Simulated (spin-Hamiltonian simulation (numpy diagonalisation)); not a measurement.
# Cr³⁺: spin levels against field

Levels of a spin Hamiltonian for Cr³⁺ with the field along x. Spin S = 3/2; g = 1.9811, 1.9825 and 1.9832 along x, y and z; no zero-field splitting.

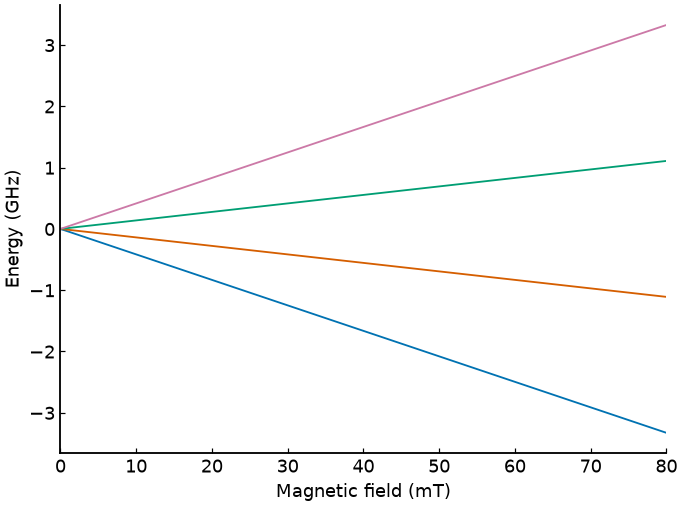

The diagram has 4 levels: 2S + 1 = 4 for the electron spin; the nucleus is left out. At zero field they coincide.

Values given without a source come from calculations.
